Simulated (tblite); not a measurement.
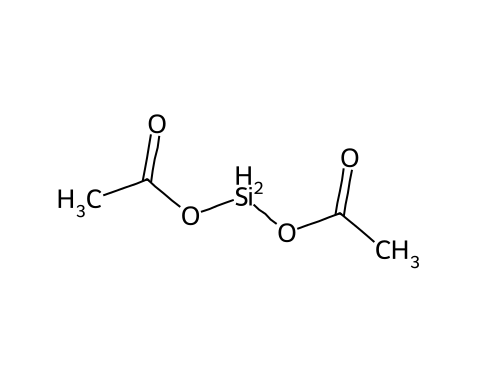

(Drawn from a calculation with tblite.)

A structural formula.

### Transcribe the drawing into SMILES.

CC(=O)O[SiH2]OC(C)=O

### What is the molecular formula?

C4H8O4Si.

### An optimisation with GFN2-xTB gave a structure of which point group?

C2v. Other conformers may differ.

The GFN2-xTB harmonic vibrations run behind this (17 atoms in its input) needed 0.5 s on one thread of Arm Neoverse V2, with a peak memory of 0.18 GiB. The host was shared, so the time is rough.
